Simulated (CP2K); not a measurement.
**C2H4NOSi (SMILES C[SiH]N=C=O) at PM6**

What is the vertical ionisation energy of C2H4NOSi at PM6? 

The results are computed with CP2K 2026.2.

3 further runs of the same task are left out: 3 set aside as unsound or not needed.

### 1 The molecule

C2H4NOSi: 9 atoms, total charge 0, spin state doublet. SMILES: `C[SiH]N=C=O`. The coordinates come from a PBE0-D4/def2-TZVP relaxation. This is one conformer, not always the lowest.

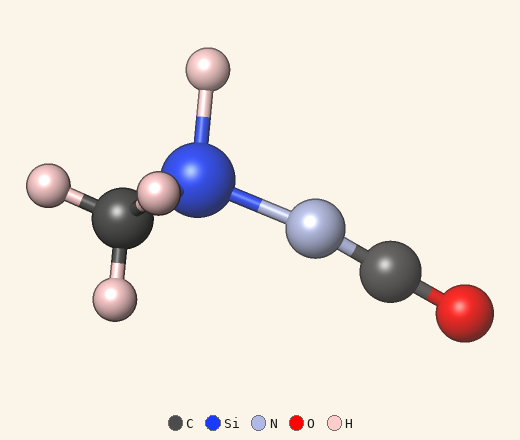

The structure, seen from a chosen angle (carbon dark grey, silicon blue, nitrogen light blue, oxygen red, hydrogen pink).

### 2 A single-point energy at PM6

Contents of run.inp:

```
&GLOBAL
    PROJECT run
    RUN_TYPE ENERGY
    PRINT_LEVEL MEDIUM
&END GLOBAL

&FORCE_EVAL
    METHOD Quickstep
    &DFT
        MULTIPLICITY 2
        UKS T
        &QS
            METHOD PM6
            EPS_DEFAULT 1.0E-10
            &SE
                &COULOMB
                    CUTOFF [angstrom] 50
                    RC_RANGE [angstrom] 0
                &END COULOMB
                &EXCHANGE
                    CUTOFF [angstrom] 50
                    RC_RANGE [angstrom] 0
                &END EXCHANGE
            &END SE
        &END QS
        &POISSON
            PERIODIC NONE
            POISSON_SOLVER ANALYTIC
        &END POISSON
        &SCF
            SCF_GUESS ATOMIC
            EPS_SCF 1.0E-06
            MAX_SCF 100
            ADDED_MOS 8
            &DIAGONALIZATION
                ALGORITHM STANDARD
            &END DIAGONALIZATION
            &MIXING
                METHOD DIRECT_P_MIXING
                ALPHA 0.4
            &END MIXING
        &END SCF
        &PRINT
            &MOMENTS
                PERIODIC F
                REFERENCE COM
                MAX_MOMENT 1
            &END MOMENTS
            &MO ON
                ENERGIES T
                OCCUPATION_NUMBERS T
                NDIGITS 6
                &EACH
                    QS_SCF 0
                &END EACH
                ADD_LAST NUMERIC
            &END MO
            &HIRSHFELD OFF
            &END HIRSHFELD
        &END PRINT
    &END DFT
    &SUBSYS
        &CELL
            ABC 14.3 17.1 15.7
            PERIODIC NONE
        &END CELL
        &COORD
            C      6.886000    10.027750     9.166050
            Si     7.097700     9.808550     7.325850
            N      7.263800     8.140050     6.966150
            C      7.089100     7.068950     6.467050
            O      6.942700     6.010150     6.001850
            H      7.741800     9.601850     9.698150
            H      5.978700     9.533850     9.518350
            H      6.818600    11.089850     9.412150
            H      8.321300    10.493950     6.822250
        &END COORD
    &END SUBSYS
&END FORCE_EVAL
```

Run with:

```
$ OMP_NUM_THREADS=1 cp2k.psmp run.inp > run.out
```

Standard output:

```text
CP2K| version string:                                       CP2K version 2026.2
[...]
 GLOBAL| Method name                                                        CP2K
[...]
 GLOBAL| Run type                                                         ENERGY
[...]
                             - Atoms:                                          9
[...]
                             - Spherical basis functions:                     29
[...]
 Number of electrons:                                                         14
[...]
     1 P_Mix/Diag. 0.40E+00    0.0     0.39527811       -24.0941088053 -2.41E+01
[...]
    21 DIIS/Diag.  0.20E-06    0.0     0.00000078       -30.9689256536 -7.72E-12
  *** SCF run converged in    21 steps ***
  Core-core repulsion energy [eV]:                           1609.45962689514113
  Core Hamiltonian energy [eV]:                             -1370.92869867838135
  Two-electron integral energy [eV]:                        -2162.47650360407170
  Electronic energy [eV]:                                   -2452.16695048041720
  Total energy [eV]:                                         -842.70732358527619
  Atomic reference energy [eV]:                               841.93943064965492
  Heat of formation [kcal/mol]:                               -17.70803317467520
[...]
 SE_DIPOLE| Moment [Debye]         -0.09504148      -2.13981102      -1.32970120
 SE_DIPOLE| Derivative [a.u.]       0.00000000       0.00000000       0.00000000
 ENERGY| Total FORCE_EVAL ( QS ) energy [hartree]            -30.968925653600479
[...]
```

It took 0.32 s on 1 thread of Arm Neoverse V1, shared host.

### 3 The singlet cation

Changes to run.inp since step 2:

```diff
@@ -1,3 +1,3 @@
 &GLOBAL
-    PROJECT run
+    PROJECT_NAME run
     RUN_TYPE ENERGY
@@ -5,8 +5,7 @@
 &END GLOBAL
-
 &FORCE_EVAL
-    METHOD Quickstep
+    METHOD QS
     &DFT
-        MULTIPLICITY 2
-        UKS T
+        CHARGE 1
+        # Quickstep
         &QS
@@ -42,2 +41,3 @@
         &END SCF
+        # extra output
         &PRINT
@@ -62,2 +62,3 @@
     &SUBSYS
+        # vacuum box
         &CELL
```

Run with:

```
$ OMP_NUM_THREADS=1 cp2k.psmp -i run.inp > run.out 2>&1
```

Standard output:

```text
CP2K| version string:                                       CP2K version 2026.2
[...]
 GLOBAL| Method name                                                        CP2K
[...]
 GLOBAL| Run type                                                         ENERGY
[...]
                             - Atoms:                                          9
[...]
                             - Spherical basis functions:                     29
[...]
 Number of electrons:                                                         26
[...]
     1 P_Mix/Diag. 0.40E+00    0.0     0.76701380       -23.7363831354 -2.37E+01
[...]
    17 DIIS/Diag.  0.11E-06    0.0     0.00000065       -30.7131766022 -9.12E-12
  *** SCF run converged in    17 steps ***
  Core-core repulsion energy [eV]:                           1609.45962689514113
  Core Hamiltonian energy [eV]:                             -1344.23041020562232
  Two-electron integral energy [eV]:                        -2201.95450933198390
  Electronic energy [eV]:                                   -2445.20766487161427
  Total energy [eV]:                                         -835.74803797647314
  Atomic reference energy [eV]:                               841.93943064965492
  Heat of formation [kcal/mol]:                               142.77691819816715
[...]
 SE_DIPOLE| Moment [Debye]          1.68129347      -6.67218832      -0.32869761
 SE_DIPOLE| Derivative [a.u.]       0.00000000       0.00000000       0.00000000
 ENERGY| Total FORCE_EVAL ( QS ) energy [hartree]            -30.713176602192853
[...]
```

Run time: 0.28 s. Hardware: 1 thread of Arm Neoverse V1, shared host.

### 4 Results

Level: PM6.

| quantity | value |
| --- | --- |
| doublet C2H4NOSi: total energy | -30.96893 Eh |
| doublet C2H4NOSi: dipole moment | 2.52 D |
| doublet C2H4NOSi: HOMO energy (highest over α and β) | -7.20 eV |
| doublet C2H4NOSi: LUMO energy (lowest over α and β) | -1.21 eV |
| doublet C2H4NOSi: heat of formation | -17.7 kcal/mol |
| singlet cation: total energy | -30.71318 Eh |
| singlet cation: HOMO energy | -15.27 eV |
| singlet cation: LUMO energy | -6.71 eV |
| singlet cation: HOMO–LUMO gap | 8.56 eV |
| singlet cation: heat of formation | 142.8 kcal/mol |
| vertical ionisation energy (to the singlet cation) | 6.959 eV |

In words: Removing an electron at fixed nuclei costs 6.96 eV (160 kcal/mol). Only the singlet of the ionised species was computed; a triplet could lie lower.
